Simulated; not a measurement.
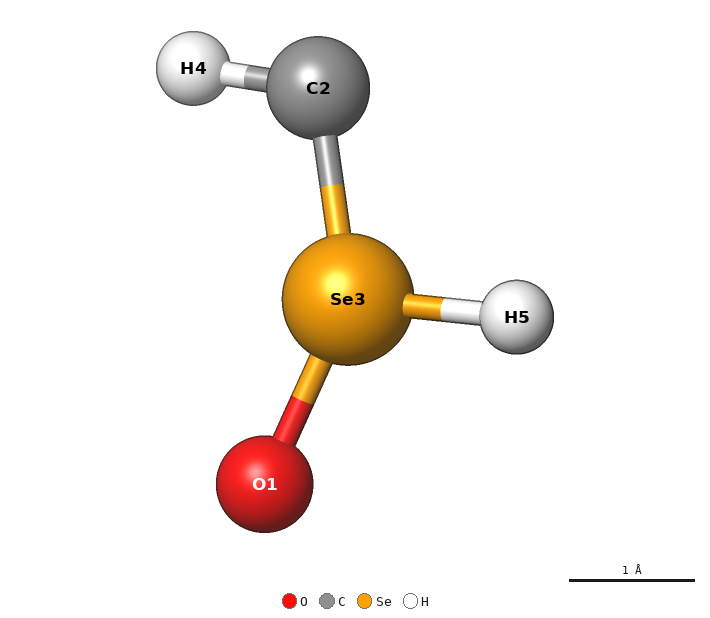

Numbered structure. The geometry was computed by an optimisation with PBE0-D4/def2-TZVP. No frequency run is at hand to confirm it as a minimum.

Give the bond lengths.

| bond | length (Å) |
| --- | --- |
| O1–Se3 | 1.631 |
| C2–Se3 | 1.728 |
| C2–H4 | 1.102 |
| Se3–H5 | 1.478 |

The PBE0-D4/def2-TZVP run behind this (5 atoms in its input) took 12 s (wall time) on 2 threads of Arm Neoverse V2. The host was shared, and the program was a development build.
